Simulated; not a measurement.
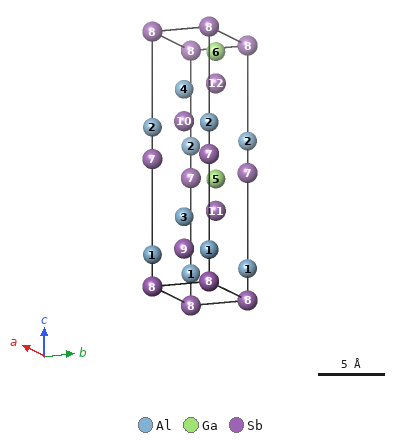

**Figure 1.** The input geometry (spheres-only view of the cell of the calculation, seen at an oblique angle; atoms are numbered from 1 in the order of the input).

## Single-point calculation of Al2GaSb3

Al2GaSb3 (P3m1, 12 atoms in the cell), computed with DFT PBE, scalar-relativistic, plane waves, PAW, no spin polarisation.

The structure was made by a generator, so it may or may not be a known phase. Figures and captions count atoms from 1; the log counts them from 0 in places.

**Input file**
```yaml
crystal:
  lattice:
    - [4.3996575902, 0.0, 0.0]
    - [-2.1998287951, 3.8102152411, 0.0]
    - [0.0, 0.0, 21.5493556204]
  atoms:
    - { symbol: Al, position: [1.0, 1.0, 0.1249366474] }
    - { symbol: Al, position: [1.0, 0.0, 0.6249366474] }
    - { symbol: Al, position: [0.6666666667, 0.3333333333, 0.2919261155] }
    - { symbol: Al, position: [0.6666666667, 0.3333333333, 0.7919261155] }
    - { symbol: Ga, position: [0.3333333333, 0.6666666667, 0.4582308262] }
    - { symbol: Ga, position: [0.3333333333, 0.6666666667, 0.9582308262] }
    - { symbol: Sb, position: [0.0, 0.0, 0.4998772366] }
    - { symbol: Sb, position: [0.0, 0.0, 0.9998772366] }
    - { symbol: Sb, position: [0.6666666667, 0.3333333333, 0.1666574929] }
    - { symbol: Sb, position: [0.6666666667, 0.3333333333, 0.6666574929] }
    - { symbol: Sb, position: [0.3333333333, 0.6666666667, 0.3333716814] }
    - { symbol: Sb, position: [0.3333333333, 0.6666666667, 0.8333716814] }
basis:
  ecutwfc: 420
kpoints:
  mp_grid: { grid: [3, 3, 1] }
hamiltonian:
  xc: pbe
scf:
  occupations: { method: gaussian, width: 0.1 }
  lower_state_search: "off"
output:
  forces: true
  stress: true
  eigenvalues: true
```

Hardware: 1 thread of Intel Xeon (Granite Rapids), 32 GiB of memory available, shared host.

Command:
```bash
dft run input.yaml --threads 1 --pin off --max-ram 2560MiB --backend cpu --events-out ev --progress --plain --runs-dir out
```

**What the program printed**
```
Engine: dft, x86_64-unknown-linux-gnu
Pseudopotentials: kind: paw
Pseudopotential: Al, paw, valence charge 3, recommended cutoff 420 eV (normal), Al.paw
Pseudopotential: Ga, paw, valence charge 13, recommended cutoff 420 eV (normal), Ga.paw
Pseudopotential: Sb, paw, valence charge 15, recommended cutoff 420 eV (normal), Sb.paw
Functional definition: PBE
  parameter kappa = 0.804
  parameter beta = 0.06672455060314922
  exchange = pbe_x(kappa = kappa, mu = beta*pi^2/3)
  correlation = pbe_c(beta = beta)
Crystal: 12 atoms, lattice volume = 361.246 Å³
Basis set: ecut = 420 eV, 7135 PW (Γ), exchange–correlation on 60×60×300 points (8 copies of the dense FFT grid, shifted against one another)
Bands: 77, of which v1, the nominal top of the filled ones, is band 64 counted from 1 (63 counted from 0)
Symmetry: 12 space group operations
Space group: P3m1 (ITA 156), of the structure as read, at distance tolerance 7.1e-5 Å
k-points: 3 of 9 (time reversal used)
Non-local potential: Al, projectors of the file, l = 0: 2, l = 1: 2, l = 2: 1
Non-local potential: Ga, projectors of the file, l = 0: 2, l = 1: 2, l = 2: 3, l = 3: 1
Non-local potential: Sb, projectors of the file, l = 0: 2, l = 1: 2, l = 2: 2, l = 3: 2
PAW form: soft (Blöchl's): semilocal exchange-correlation on the pseudo side does not see the compensation charge
PAW one-centre angular grid: Al, 110 points (default); XC on 64 Gauss nodes
PAW one-centre angular grid: Ga, 590 points (default); XC on 64 Gauss nodes
PAW one-centre angular grid: Sb, 590 points (default); XC on 64 Gauss nodes
Initial density: superposition of atomic densities (neutral atoms: chi_scale 0, normalization atom), corrected by the library's trained network
Initial wavefunctions: pseudopotential atomic-orbital guess
Functional: x = pbe(κ = 0.804, μ = 0.2195149727645171), c = pbe(β = 0.06672455060314922)
SCF iter   1: F=—  HF=-48623.621689 eV  |F-HF|=—  |Δ(HF+E_count)|=         —  Δρ=2.57e-3  dr2=2.28e-2  ethr=1.77e-3  ⟨swp⟩=7.7  Hψ=909  notcnv=0
preconditioner: auto → Resta (q_TF=auto, 2.295 Å⁻¹)  ε∞=3.5  [insulator: Δε(μ)=0.384 eV  Ē_g=10.281 eV  σ=0.100 eV  W_gap=0.99  n_scr=80 (ndim 8)  ℏωp=16.1 eV  f_vac=0.041  D(μ)=0.10/eV (n_scr^D=0)  ε∞_Penn≈3.5]
SCF iter   2: F=—  HF=-48623.614329 eV  |F-HF|=—  |Δ(HF+E_count)|=   7.36e-3  Δρ=1.41e-3  dr2=7.22e-3  ethr=1.78e-5  ⟨swp⟩=2.0  Hψ=399  notcnv=0
SCF iter   3: F=—  HF=-48623.615119 eV  |F-HF|=—  |Δ(HF+E_count)|=   7.90e-4  Δρ=6.47e-4  dr2=1.60e-3  ethr=5.64e-6  ⟨swp⟩=2.0  Hψ=359  notcnv=0
automatic band count: iteration 3 solves 74 bands in place of 77: the levels show a gap, and the empty bands left out lie too high to hold charge; the band table lists the bands solved (type scf.n_extra_bands for more)
SCF iter   4: F=—  HF=-48623.614587 eV  |F-HF|=—  |Δ(HF+E_count)|=   5.32e-4  Δρ=2.11e-4  dr2=1.65e-4  ethr=1.25e-6  ⟨swp⟩=2.0  Hψ=317  notcnv=0
SCF iter   5: F=—  HF=-48623.614599 eV  |F-HF|=—  |Δ(HF+E_count)|=   1.23e-5  Δρ=9.43e-5  dr2=3.89e-5  ethr=1.29e-7  ⟨swp⟩=2.0  Hψ=359  notcnv=0
SCF iter   6: F=—  HF=-48623.614703 eV  |F-HF|=—  |Δ(HF+E_count)|=   1.04e-4  Δρ=3.20e-5  dr2=4.31e-6  ethr=3.04e-8  ⟨swp⟩=2.3  Hψ=392  notcnv=0
SCF iter   7: F=—  HF=-48623.614706 eV  |F-HF|=—  |Δ(HF+E_count)|=   3.26e-6  Δρ=1.05e-5  dr2=1.43e-6  ethr=3.36e-9  ⟨swp⟩=2.0  Hψ=408  notcnv=0
SCF iter   8: F=—  HF=-48623.614707 eV  |F-HF|=—  |Δ(HF+E_count)|=   2.78e-7  Δρ=4.77e-6  dr2=1.08e-7  ethr=1.12e-9  ⟨swp⟩=2.3  Hψ=320  notcnv=0
SCF iter   9: F=-48623.614707 eV  HF=-48623.614707 eV  |F-HF|=1.09e-9  |Δ(HF+E_count)|=   5.97e-8  Δρ=1.08e-6  dr2=8.16e-9  ethr=7.81e-11  ⟨swp⟩=11.0  Hψ=812  notcnv=0
SCF 1 converged in 9 iterations: F = -48623.614707 eV  dr2 = 8.16e-9
  greatest PAW one-centre occupation: 0.995 electrons in one spin orbital (limit 2), on the Sb atom at site 7 (counted from 0), in its partial waves of l = 2
```

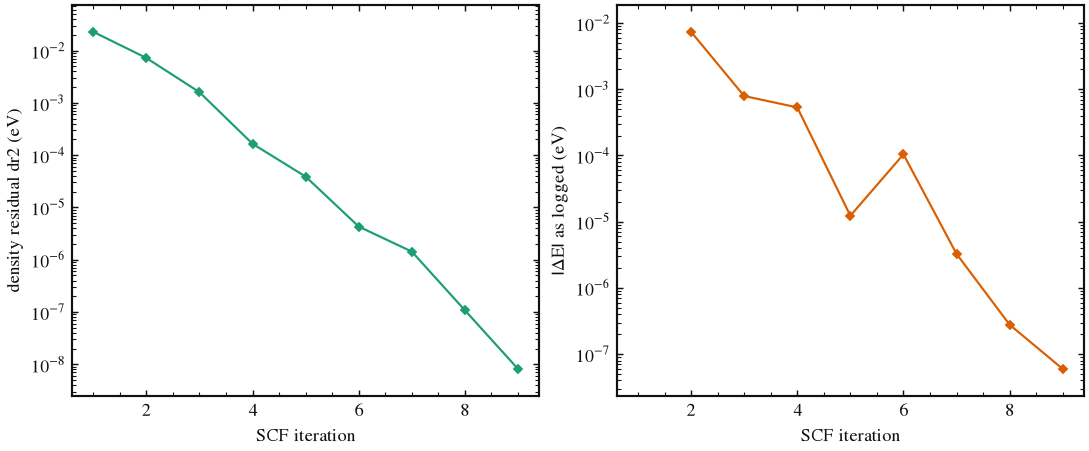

**Figure 2.** Convergence of the self-consistent field: density residual dr2 and size of the energy change against the SCF iteration. The residual falls at every step.

```
SCF converged after 9 iterations
Free energy (F): -48623.614707 eV
Harris-Foulkes:  -48623.614707 eV  (|F-HF|=1.09e-9)
Internal energy: -48623.614136 eV  (E = F + TS)
E sigma→0 (E₀):  -48623.614421 eV
Entropy (-TS):   -0.000571 eV (-0.048 meV/atom)
Fermi energy:    6.471892 eV
--- Per-component energies (eV) ---
  E_band       = -1402.127849
  E_kinetic    = 1562.811387
  E_local      = -17140.855097  (includes V_loc(G=0)·N_el)
  E_nonlocal   = 3072.065481
  E_hartree    = 7865.700871
  E_xc         = -1121.993456
  E_vxc        = -802.074657  (∫ρ·V_xc dr)
  E_paw        = -33311.000016  (= ΣΔE_a)
  E_vpaw       = -3825.474299  (= ΣTr[D̂ρ^β])
  E_aug_tail   = -0.000255  (compensation charges beyond the density's cutoff)
  E_ewald      = -9550.343052
  E_smearing   = -0.000571  (= −TS)
  E_closure    = -0.000000  (closes the sum)
  Σ components = -48623.614707   (vs F -48623.614707, Δ=0.00e0)
--- Forces (eV/Å), atoms counted from 1 ---
  atom   1  Al     0.00000000     0.00000000    -0.01264767
  atom   2  Al     0.00000000     0.00000000    -0.01264767
  atom   3  Al     0.00000000     0.00000000     0.00999761
  atom   4  Al     0.00000000     0.00000000     0.00999761
  atom   5  Ga    -0.00000000     0.00000000    -0.01640378
  atom   6  Ga    -0.00000000     0.00000000    -0.01640378
  atom   7  Sb     0.00000000    -0.00000000     0.07388492
  atom   8  Sb     0.00000000    -0.00000000     0.07388492
  atom   9  Sb    -0.00000000    -0.00000000    -0.02167860
  atom  10  Sb    -0.00000000    -0.00000000    -0.02167860
  atom  11  Sb     0.00000000    -0.00000000    -0.03314476
  atom  12  Sb     0.00000000    -0.00000000    -0.03314476
  max |Σ_I F_I| component: 1.54e-5 eV/Å
--- Stress (GPa, compression-positive) ---
        1.104390       0.000000       0.000000
        0.000000       1.104390      -0.000000
        0.000000      -0.000000      -0.976945
  P = ⅓ Tr σ = 0.4106 GPa (4.106 kbar)
--- Band table (eV) ---
  k-point 0: bands = ["-22.0934", "-22.0934", "-22.0791", "-22.0791", "-22.0791", "-22.0791", "-22.0660", "-22.0660", "-22.0660", "-22.0660", "-22.0309", "-22.0309", "-22.0070", "-22.0070", "-22.0069", "-22.0069", "-21.9861", "-21.9861", "-21.9751", "-21.9751", "-21.9751", "-21.9751", "-21.9665", "-21.9665", "-21.9665", "-21.9665", "-21.9451", "-21.9451", "-21.9451", "-21.9451", "-8.5067", "-8.5067", "-8.4742", "-8.4742", "-8.4742", "-8.4742", "-8.4450", "-8.4450", "-8.4450", "-8.4450", "-4.4703", "-4.3061", "-4.1103", "-3.6128", "-3.4817", "-3.0696", "0.6954", "1.5511", "1.9276", "3.8029", "4.1925", "5.3055", "5.3055", "5.4323", "5.4323", "5.5352", "5.5352", "5.8515", "5.8515", "6.0420", "6.0420", "6.2498", "6.2745", "6.2745", "6.6492", "6.9845", "7.5346", "7.5546", "7.7001", "7.9980", "9.2191", "9.2277", "9.2277", "9.6401"]
  k-point 1: bands = ["-22.0920", "-22.0920", "-22.0800", "-22.0800", "-22.0785", "-22.0785", "-22.0662", "-22.0662", "-22.0638", "-22.0638", "-22.0293", "-22.0293", "-22.0080", "-22.0080", "-22.0070", "-22.0070", "-21.9845", "-21.9845", "-21.9751", "-21.9751", "-21.9722", "-21.9722", "-21.9675", "-21.9675", "-21.9663", "-21.9663", "-21.9452", "-21.9452", "-21.9424", "-21.9424", "-8.5032", "-8.5032", "-8.4845", "-8.4845", "-8.4693", "-8.4693", "-8.4480", "-8.4480", "-8.4410", "-8.4410", "-3.6356", "-3.4938", "-3.3436", "-2.9667", "-2.8153", "-2.5431", "0.5988", "0.7816", "1.3326", "1.5783", "2.0974", "2.1927", "3.0334", "3.4128", "3.9038", "4.2821", "4.4729", "4.4818", "4.5688", "5.0440", "5.0441", "5.1077", "5.1905", "5.5217", "7.4454", "7.6955", "7.8054", "8.0072", "8.1087", "8.4439", "8.6041", "8.8066", "9.6027", "9.9914"]
  k-point 2: bands = ["-22.0911", "-22.0911", "-22.0798", "-22.0798", "-22.0789", "-22.0789", "-22.0646", "-22.0646", "-22.0644", "-22.0644", "-22.0284", "-22.0284", "-22.0081", "-22.0081", "-22.0076", "-22.0076", "-21.9836", "-21.9836", "-21.9733", "-21.9733", "-21.9726", "-21.9726", "-21.9675", "-21.9675", "-21.9669", "-21.9669", "-21.9435", "-21.9435", "-21.9429", "-21.9428", "-8.4997", "-8.4997", "-8.4893", "-8.4893", "-8.4697", "-8.4697", "-8.4466", "-8.4466", "-8.4411", "-8.4411", "-2.6903", "-2.6896", "-2.6358", "-2.6352", "-2.5459", "-2.5453", "0.2174", "0.2339", "1.0547", "1.0690", "1.0895", "1.1033", "2.9470", "2.9638", "3.0124", "3.1685", "3.2159", "3.2911", "4.2182", "4.2368", "4.2428", "4.6392", "4.6454", "4.6544", "7.8680", "8.2030", "8.2624", "9.0140", "9.3370", "9.4901", "9.7809", "9.9629", "9.9671", "11.2993"]
```

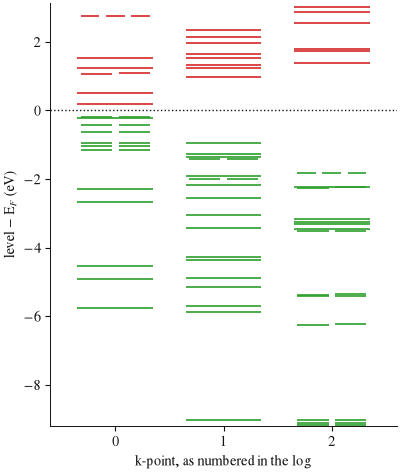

**Figure 3.** Kohn–Sham levels near the Fermi level (dotted) at the few k-points that the log prints; levels within 0.02 eV of each other stand side by side. Among these points the highest filled and lowest empty levels are 0.37 eV apart, which is the gap on the mesh.

**Results in brief**

```tsv
quantity	value
outcome	converged
space group (tolerance 0.01 Å)	P3m1 (156)
electrons treated	128
free energy	−48623.6147 eV
Fermi energy	6.472 eV
gap on the k-point mesh	0.37 eV
pressure	0.41 GPa
largest force (length of the vector)	0.074 eV/Å
wall time	4.3 s
peak memory	0.57 GiB
```
